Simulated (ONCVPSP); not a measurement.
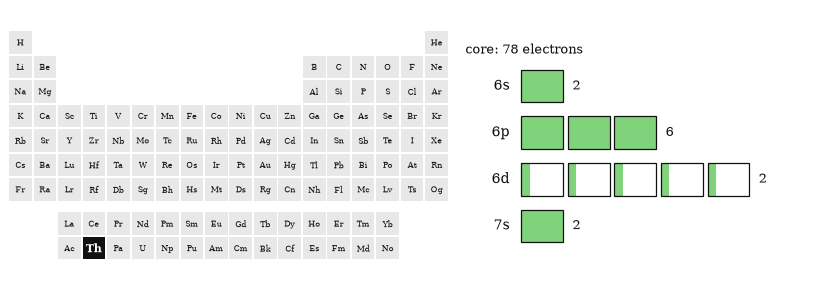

Left, the place of thorium in the periodic table; right, the valence shells of the reference configuration: a box for each of the 2l + 1 orbitals, shaded by the share of the shell that is filled, with the electron count at the right.

**Th: pseudopotential generation**

Thorium (Th, Z = 90), core [Xe] 4f14 5d10, reference valence 6s2 6p6 6d2 7s2, valence charge 12. Computed at this level: ONCV potential, LDA (Perdew-Zunger), scalar-relativistic, made with ONCVPSP 4.0.1.

Input file:
```
# ATOM AND REFERENCE CONFIGURATION
# atsym  z   nc   nv     iexc    psfile
  Th 90.00   13    4        3      upf
#
#   n    l    f
    1    0    2.00
    2    0    2.00
    2    1    6.00
    3    0    2.00
    3    1    6.00
    3    2   10.00
    4    0    2.00
    4    1    6.00
    4    2   10.00
    4    3   14.00
    5    0    2.00
    5    1    6.00
    5    2   10.00
    6    0    2.00
    6    1    6.00
    6    2    2.00
    7    0    2.00
#
# PSEUDOPOTENTIAL AND OPTIMIZATION
# lmax
    3
#
#   l,   rc,      ep,       ncon, nbas, qcut
    0    2.15    0.00    4    8    5.50
    1    3.20    0.00    3    8    3.70
    2    2.95    0.00    3    5    3.40
    3    3.20    0.09    3    7    3.50
#
# LOCAL POTENTIAL
# lloc, lpopt,  rc(5),   dvloc0
    4    5    1.55    0.00
#
# VANDERBILT-KLEINMAN-BYLANDER PROJECTORs
# l, nproj, debl
    0    2    2.10
    1    3    0.60
    2    3    1.50
    3    1    1.80
#
# MODEL CORE CHARGE
# icmod, fcfact, rcfact
    0    0.00    0.00
#
# LOG DERIVATIVE ANALYSIS
# epsh1, epsh2, depsh
   -3.00    5.00    0.02
#
# OUTPUT GRID
# rlmax, drl
    6.00    0.01
#
# TEST CONFIGURATIONS
# ncnf
    4
# nvcnf
#   n    l    f
    4
    6    0    2.00
    6    1    6.00
    6    2    2.00
    7    0    1.00
#
    4
    6    0    2.00
    6    1    6.00
    6    2    2.00
    7    0    0.00
#
    4
    6    0    2.00
    6    1    6.00
    6    2    1.00
    7    0    0.00
#
    4
    6    0    2.00
    6    1    5.00
    6    2    2.00
    7    0    2.00
#
```

Command:
```bash
oncvpsp.x < Th.dat > Th.out
```

Log (extracts):
```
ONCVPSP  (Optimized Norm-Conservinng Vanderbilt PSeudopotential)
scalar-relativistic version 4.0.1

#   n    l    f        energy (Ha)
    1    0    2.00    -4.0417433E+03
    2    0    2.00    -7.4952046E+02
    2    1    6.00    -6.2716866E+02
    3    0    2.00    -1.8784180E+02
    3    1    6.00    -1.5370285E+02
    3    2   10.00    -1.2311909E+02
    4    0    2.00    -4.7196786E+01
    4    1    6.00    -3.6038436E+01
    4    2   10.00    -2.4490169E+01
    4    3   14.00    -1.2117150E+01
    5    0    2.00    -1.0413141E+01
    5    1    6.00    -7.0022618E+00
    5    2   10.00    -3.3428632E+00
    6    0    2.00    -1.6964596E+00
    6    1    6.00    -8.6272312E-01
    6    2    2.00    -1.1801677E-01
    7    0    2.00    -1.6806063E-01

Reference configufation results
  iterations    22
  all-electron total energy (Ha)   -2.64342687D+04

Begin loop to  construct optimized pseudo wave functions
and semi-local pseudopoentials for all angular momenta

Calculating optimized projector #   1

 for l=   0

    Fraction of norm inside rc  0.894533
    Optimizing pswf for qcut=   5.51 a_B^-1,  ecut=  15.16 Ha
    Residual kinetic energy error=  9.02D-06 Ha

    Energy error per electron        Cutoff
         Ha          eV             Ha
         0.01000     0.27211        8.96
         0.00100     0.02721       11.40
         0.00010     0.00272       13.35
         0.00001     0.00027       15.08

Calculating optimized projector #   2

 for l=   0

    Fraction of norm inside rc  0.058091
    Optimizing pswf for qcut=   5.51 a_B^-1,  ecut=  15.16 Ha
    Residual kinetic energy error=  6.25D-06 Ha

    Energy error per electron        Cutoff
         Ha          eV             Ha
         0.01000     0.27211        7.56
         0.00100     0.02721       10.62
         0.00010     0.00272       12.92
         0.00001     0.00027       14.77

WARNING wellstate: negative energy specified for n= 7 l=  1
WARNING scattering state with energy  0.25000000
WARNING will be used for the first projector

   Wellstate for l =  1  n =  8
     eigenvalue =   0.2500
     asymptotic potential =   0.7500
     half-point radius = 10.2262

   Wellstate for l =  1  n =  8
     eigenvalue =   0.8500
     asymptotic potential =   1.3500
     half-point radius =  5.4736

Calculating optimized projector #   1

 for l=   1

    Fraction of norm inside rc  0.967341
    Optimizing pswf for qcut=   3.70 a_B^-1,  ecut=   6.85 Ha
    Residual kinetic energy error=  7.41D-07 Ha

    Energy error per electron        Cutoff
         Ha          eV             Ha
         0.01000     0.27211        3.40
         0.00100     0.02721        4.56
         0.00010     0.00272        5.33
         0.00001     0.00027        6.14

Calculating optimized projector #   2

 for l=   1

    Fraction of norm inside rc  0.112655
    Optimizing pswf for qcut=   3.70 a_B^-1,  ecut=   6.85 Ha
    Residual kinetic energy error=  1.10D-06 Ha

    Energy error per electron        Cutoff
         Ha          eV             Ha
         0.01000     0.27211        2.79
         0.00100     0.02721        3.90
         0.00010     0.00272        4.85
         0.00001     0.00027        5.59

Calculating optimized projector #   3

 for l=   1

    Fraction of norm inside rc  0.284620
    Optimizing pswf for qcut=   3.70 a_B^-1,  ecut=   6.85 Ha
    Residual kinetic energy error=  2.11D-05 Ha

    Energy error per electron        Cutoff
         Ha          eV             Ha
         0.01000     0.27211        3.47
         0.00100     0.02721        4.59
         0.00010     0.00272        5.60
         0.00001     0.00027       10.54

   Wellstate for l =  2  n =  8
     eigenvalue =   1.3820
     asymptotic potential =   1.8820
     half-point radius =  5.3612

   Wellstate for l =  2  n =  9
     eigenvalue =   2.8820
     asymptotic potential =   3.3820
     half-point radius =  4.9887

Calculating optimized projector #   1

 for l=   2

    Fraction of norm inside rc  0.514972
    Optimizing pswf for qcut=   3.40 a_B^-1,  ecut=   5.78 Ha
    Residual kinetic energy error=  2.41D-05 Ha

    Energy error per electron        Cutoff
         Ha          eV             Ha
         0.01000     0.27211        3.17
         0.00100     0.02721        4.30
         0.00010     0.00272        5.24
         0.00001     0.00027        6.50

Calculating optimized projector #   2

 for l=   2

    Fraction of norm inside rc  0.180893
    Optimizing pswf for qcut=   3.40 a_B^-1,  ecut=   5.78 Ha
    Residual kinetic energy error=  3.29D-04 Ha

    Energy error per electron        Cutoff
         Ha          eV             Ha
         0.01000     0.27211        4.07
         0.00100     0.02721        5.18
         0.00010     0.00272        7.34
         0.00001     0.00027       12.78

Calculating optimized projector #   3

 for l=   2

    Fraction of norm inside rc  0.203881
    Optimizing pswf for qcut=   3.40 a_B^-1,  ecut=   5.78 Ha
    Residual kinetic energy error=  2.83D-03 Ha

    Energy error per electron        Cutoff
         Ha          eV             Ha
         0.01000     0.27211        5.37
         0.00100     0.02721        6.42
         0.00010     0.00272        9.96
         0.00001     0.00027       18.58

WARNING wellstate: localized bound state found for n= 5 l= 3
WARNING this state with energy -0.14653515
WARNING will be used for the first projector

Calculating optimized projector #   1

 for l=   3

    Fraction of norm inside rc  0.956037
    Optimizing pswf for qcut=   3.51 a_B^-1,  ecut=   6.15 Ha
    Residual kinetic energy error=  2.09D-02 Ha

    Energy error per electron        Cutoff
         Ha          eV             Ha
         0.01000     0.27211        8.79
         0.00100     0.02721       24.39
         0.00010     0.00272       51.88

Construct Vanderbilt / Kleinmman-Bylander projectors

B matrix Hermiticity error, ll=   0
   1   2    1.4947E-04

  Orthonormal projector coefficients  8.5908E+00  9.5653E-01

B matrix Hermiticity error, ll=   1
   1   2   -6.8710E-05
   1   3   -1.6209E-04
   2   3   -2.4889E-05

  Orthonormal projector coefficients  6.1508E+00  9.8114E-01  1.1465E-01

B matrix Hermiticity error, ll=   2
   1   2   -9.0105E-05
   1   3    1.3597E-04
   2   3    1.1039E-04

  Orthonormal projector coefficients  5.4061E+00  9.9642E-01  9.8918E-02

Pseudoatom total energy  -36.187215

Diagnostic tests using Vanderbilt-Kleinman-Bylander pseudopotentials
  1 or more projectors used as specified by nproj input data

   l    rcore       rmatch      e in        delta e   norm test  slope test

   0   2.1527025   2.2180633  -1.6964596  -0.0000699   1.0009056   1.0008692
   0   2.1527025   2.2180633  -0.1680606   0.0000028   1.0000404   1.0000332

   1   3.2140212   3.3116058  -0.8627231  -0.0000008   1.0000969   1.0000936
   1   3.2140212   3.3116058   0.2500000   0.0000261   1.0001030   1.0001030
   1   3.2140212   3.3116058   0.8500000   0.0000154   1.0001393   1.0001393

   2   2.9558133   3.0455582  -0.1180168   0.0000000   1.0000374   1.0000405
   2   2.9558133   3.0455582   1.3819832   0.0000337   1.0001607   1.0001607
   2   2.9558133   3.0455582   2.8819832   0.0000358   1.0002655   1.0002655

   3   3.2140212   3.3116058  -0.1465352  -0.0001821   0.9987497   0.9983631

 Testing for bound ghosts
   n   l    E NL Schr. Eq   E Basis Diag.   E Cutoff

   1   0       -1.696529       -1.696529     56.96
       0                       -1.670064     56.96  WARNING - GHOST(-)
   2   0       -0.168058       -0.135668     56.96

   2   1       -0.862724       -0.862723     38.51

   3   2       -0.118017       -0.116902     21.02

   4   3       -0.146717       -0.144545     21.04

 Testing for highly-localized positive-energy ghosts
       l    <radius>/rc     E Basis Diag.   E Cutoff

       1        0.757486        2.765874     38.51  WARNING - GHOST(+)

       3        0.913147        1.787224     21.04  WARNING - GHOST(+)

Test configuration 0

   n   l     f        eae           eps        diff
   1   0  2.0000-4041.74326541
   2   0  2.0000 -749.52045909
   2   1  6.0000 -627.16866139
   3   0  2.0000 -187.84180133
   3   1  6.0000 -153.70284732
   3   2 10.0000 -123.11909122
   4   0  2.0000  -47.19678589
   4   1  6.0000  -36.03843624
   4   2 10.0000  -24.49016895
   4   3 14.0000  -12.11714959
   5   0  2.0000  -10.41314121
   5   1  6.0000   -7.00226181
   5   2 10.0000   -3.34286315
   6   0  2.0000   -1.69645960   -1.69652948   -6.99D-05
   6   1  6.0000   -0.86272312   -0.86272389   -7.78D-07
   6   2  2.0000   -0.11801677   -0.11801673    3.90D-08
   7   0  2.0000   -0.16806063   -0.16805780    2.83D-06

    Total energies and differences
      AE_ref= -2.64342687D+04  AE_tst= -2.64342687D+04  dif=  0.00D+00
      PS_ref= -3.61872149D+01  PS_tst= -3.61872149D+01  dif=  2.20D-13
      PSP excitation error= -2.20D-13

Test configuration 1

psatom: WARNING lschvkbb convergence error n,l,iter=   1   0  12
ea(ii),et,emin,emax -1.731405E+00 -1.904546E+00 -1.904546E+00 -1.904546E+00
run_config: WARNING for fully non-local PS atom, stg. 1
 WARNING no output for configuration 2

Test configuration 2

psatom: WARNING lschvkbb convergence error n,l,iter=   1   0  10
ea(ii),et,emin,emax -1.748733E+00 -1.756851E+00 -1.756851E+00 -1.756851E+00
run_config: WARNING for fully non-local PS atom, stg. 1
 WARNING no output for configuration 3

Test configuration 3

psatom: WARNING lschvkbb convergence error n,l,iter=   2   0   7
ea(ii),et,emin,emax -2.044597E-01 -2.167248E-01 -2.167248E-01 -2.167248E-01
run_config: WARNING for fully non-local PS atom, stg. 1
 WARNING no output for configuration 4

Test configuration 4

psatom: WARNING lschvkbb convergence error n,l,iter=   2   0   5
ea(ii),et,emin,emax -1.742576E-01 -1.784613E-01 -1.784613E-01 -1.784613E-01
run_config: WARNING for fully non-local PS atom, stg. 1
 WARNING no output for configuration 5
```

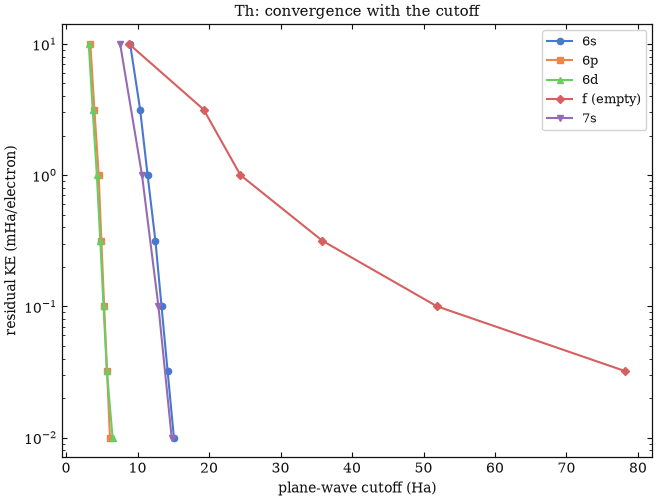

Residual kinetic energy of the pseudo-waves (the first of each channel, and further valence shells) beyond the plane-wave cutoff, as the generator prints it.

- Cutoffs for 1 mHa per electron: f (empty): 24 Ha; 6s: 11 Ha; 7s: 11 Ha; 6p: 4.6 Ha; 6d: 4.3 Ha.
- Cutoffs for the occupied states: 11 Ha for 1 mHa and 13 Ha for 0.1 mHa per electron. The first is set by 6s.
- Hardest wave at 1 mHa per electron: f (empty), with rc = 3.20 bohr and qcut = 3.5 1/bohr. The optimisation minimises, but can't always remove, the kinetic energy above qcut²/2 = 6.1 Ha, and a larger rc would as a rule soften the wave at some cost in transferability. The potential isn't sound: its ghost test gives GHOST(-) flagged for s at -45.4 eV; GHOST(+) flagged for p at 75.3 eV, f at 48.6 eV.

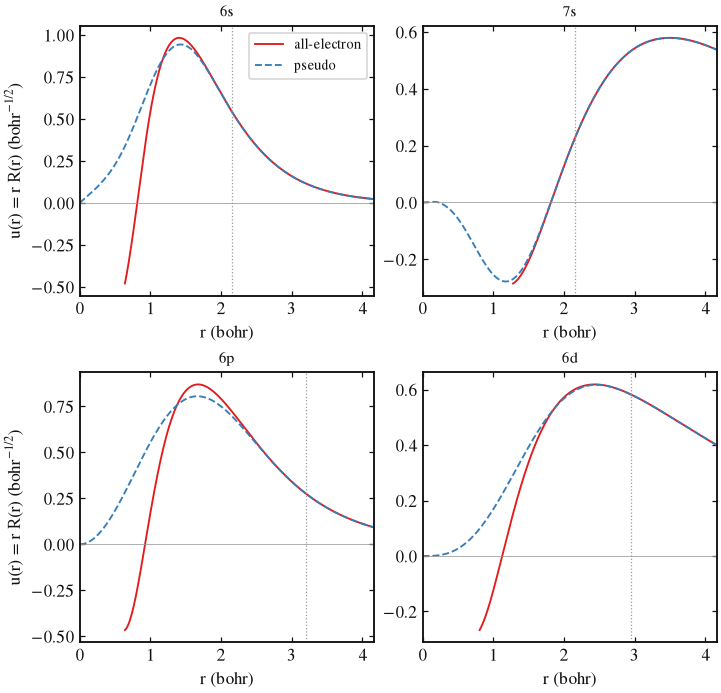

Partial waves u(r) = r R(r), all-electron (solid) and pseudo (dashed). Dotted lines mark the matching radii. The innermost oscillations of some all-electron curves aren't drawn. Pseudo-waves: 6s has no node; 7s has a node at about 1.8 bohr; 6p has no node; 6d has no node. A node in 7s is expected, since a lower shell of the same l is also in the valence and the two must stay orthogonal.

Key numbers:

- outcome: generated, with a ghost state
- cutoffs needed: 11 Ha and 13 Ha (the cutoffs at which the residual kinetic energy of the hardest occupied pseudo-wave falls to 1 and 0.1 mHa per electron); the channels without a valence shell are harder: f needs 24 Ha for 1 mHa
- ghost test: GHOST(-) flagged for s at -45.4 eV; GHOST(+) flagged for p at 75.3 eV, f at 48.6 eV
- configuration tests: 4 of 4 tests not solved
- clearest signs, in the scattering phases, of states that the all-electron atom lacks: p near 2.8 Ha
- range over which the phases arctan(r R′/R) at the test radius agree within 0.05 rad (a looser test near the poles than one of phase shifts): p: up to about 2.5 Ha; d: over the whole range computed; f: between about -0.2 and 0.0 Ha; s: not judged, the stored energies step over a narrow level
- hardware: 1 CPU thread, shared host
- wall time: 6 s

Notes:

The potential has a bound ghost state, so it can't be used as it stands.
